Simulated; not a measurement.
# States layer by layer in Rb/Cu(100)

The density of states of Rb/Cu(100), projected onto the atoms of each layer (PBEsol, 6 × 6 k-points in the plane). Symbols along the top name the layers, the dashed line is the Fermi level. The brightest or darkest 1 % of values share one colour.

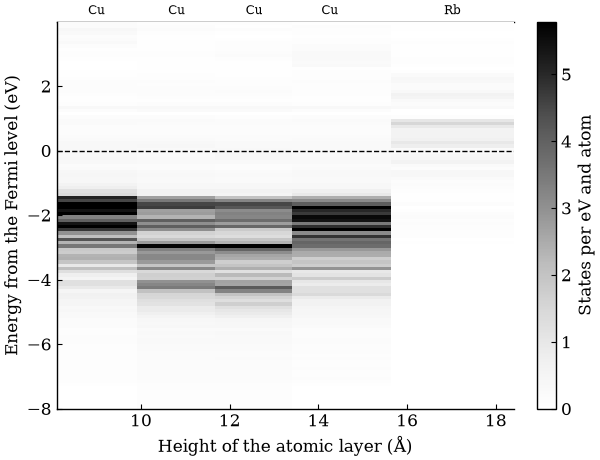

Within 1 eV of the Fermi level the Rb layer at 17.0 Å (one atom a cell, where full layers have four) has the most states, 0.56 per eV and atom, and the Cu layers at 10.8, 12.6 and 14.3 Å the fewest, 0.25. There is one Rb atom to 26.1 Å² of surface. Rb sits on the upper face alone, in hollows; whether it would rather sit elsewhere isn't told here. The lower face is bare.

Unless a measurement is named, the values are calculated.

Cost of the run (relaxation of atoms and DOS, PBEsol, RbCu16, 17 atoms, k-mesh 6×6×1, cutoff 420 eV): 5.1 min of wall time on 4 threads of Arm Neoverse V1, shared host.
